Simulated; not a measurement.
# [CuF4]- (CuF4−): geometry optimisation

Aim: relax [CuF4]- (CuF4−) at this level.

Computed with an electronic-structure code. Level: RKS B3LYP-D4/def2-SVPD.

2 further runs of the same task are left out: 2 set aside as unsound or not needed.

## Step 1: The system as given

5 atoms, charge -1, spin multiplicity 1.

Atoms are counted from 1 here; the program's logs count them from 0.

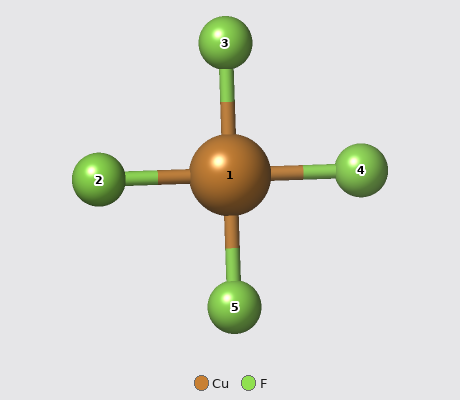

As it starts; copper orange, fluorine green; atoms are numbered from 1 in the order of the file.

Coordinates:

```
Cu    0.0000    0.0000    0.0000
F     1.8027   -0.0258    0.0046
F     0.0258    1.8027    0.0078
F    -1.8027    0.0258   -0.0046
F    -0.0258   -1.8027   -0.0078
```

## Step 2: Relaxation

Contents of input.yaml:

```yaml
crystal:
  periodic: [false, false, false]
  atoms:
    - { symbol: Cu, position_ang: [2.0e-06, -8.0e-06, -2.6e-05] }
    - { symbol: F, position_ang: [1.802736, -0.025766, 0.004623] }
    - { symbol: F, position_ang: [0.025768, 1.802683, 0.007793] }
    - { symbol: F, position_ang: [-1.802735, 0.0258, -0.004602] }
    - { symbol: F, position_ang: [-0.02576, -1.802709, -0.007788] }
total_charge: -1
basis:
  gaussian: { orbitals: def2-SVPD }
hamiltonian:
  xc: { name: B3LYP }
  dispersion: d4
output:
  forces: true
relax:
  f_tol: 0.003
  max_steps: 120
```

Started as:

```
$ dft run input.yaml --threads 1 --pin off --max-ram 2560MiB --backend cpu --events-out ev --progress --plain --runs-dir out
```

Output (excerpt; [...] marks lines left out):

```text
Warning: RAYON_NUM_THREADS=1 ignored (pool sized by the plan → 1); use --threads N
[...]
Functional definition: B3LYP
[...]
1298 factors; integrals over basis functions are off by at most 3.1e-4 eV
[...]
mean field -55498.42338370 eV, -2039.5294411684 hartree, gradient 1.8e-5 eV, S^2 0.000000; 0 other end points of the search recorded, 0 dependent functions left out
[...]
reference -55498.42364467 eV, -2039.5294507591 hartree; 33, 33 occupied and 93, 93 virtual orbitals, 1298 factors
relax step   1: F+E_penalty+E_count = -55498.56234085 eV  Δ(F+E_penalty+E_count) = +0.000e0 eV  max|allowed force component| = 4.209e-1 eV/Å  Δτ_max = 0.0000 Å  (34 SCF iters, accepted)
[...]
relax step   3: F+E_penalty+E_count = -55498.58197490 eV  Δ(F+E_penalty+E_count) = -6.863e-3 eV  max|allowed force component| = 1.399e-2 eV/Å  Δτ_max = 0.0141 Å  (36 SCF iters, accepted)
[...]
relax step   4: F+E_penalty+E_count = -55498.58199387 eV  Δ(F+E_penalty+E_count) = -1.897e-5 eV  max|allowed force component| = 2.723e-3 eV/Å  Δτ_max = 0.0008 Å  (25 SCF iters, accepted)
1298 factors; integrals over basis functions are off by at most 2.9e-4 eV
mean field -55498.44189480 eV, -2039.5301214390 hartree, gradient 3.5e-5 eV, S^2 0.000000; 1 other end points of the search recorded, 0 dependent functions left out
[...]
reference -55498.44215475 eV, -2039.5301309917 hartree; 33, 33 occupied and 93, 93 virtual orbitals, 1298 factors
Total energy: -55498.58225381 eV, -2039.5352795374 hartree
Atom 0 at     0.000002     0.000001    -0.000000 Å, force    -0.000001     0.000004     0.000001 eV/Å
Atom 1 at     1.780041    -0.025461     0.004555 Å, force    -0.002713     0.000050    -0.000008 eV/Å
Atom 2 at     0.025441     1.780030     0.007692 Å, force    -0.000037    -0.002723    -0.000012 eV/Å
Atom 3 at    -1.780036     0.025457    -0.004554 Å, force     0.002712    -0.000029     0.000006 eV/Å
Atom 4 at    -0.025437    -1.780027    -0.007693 Å, force     0.000039     0.002698     0.000012 eV/Å
Dipole moment:     0.000000    -0.000001    -0.000000 e Å
```

Run time: 35 s. Hardware: 1 thread of Arm Neoverse V1, shared host; peak memory 0.32 GiB.

Along the way:

```
step  energy from step 1 (eV)  largest force component (eV/Å)
   1                   0.0000                          0.4209
   2                  -0.0128                          0.2539
   3                  -0.0196                          0.0140
   4                  -0.0197                          0.0027
```

Close pairs (by a distance rule), those that changed most:

```
  bond  before (Å)  after (Å)  change (Å)
Cu1–F4       1.803      1.780      -0.023
Cu1–F2       1.803      1.780      -0.023
Cu1–F5       1.803      1.780      -0.023
Cu1–F3       1.803      1.780      -0.023
```

## Step 3: Outcome

```
             quantity      value
        energy gained  0.0197 eV
root mean square move    0.020 Å
```

What this shows: Bond lengths: Cu1–F2 1.780 Å, Cu1–F3 1.780 Å, Cu1–F4 1.780 Å, Cu1–F5 1.780 Å. Angles: F2–Cu1–F3 90.0°, F2–Cu1–F4 180.0°, F2–Cu1–F5 90.0°, F3–Cu1–F4 90.0°, F3–Cu1–F5 180.0°, F4–Cu1–F5 90.0°. No frequencies were computed here.
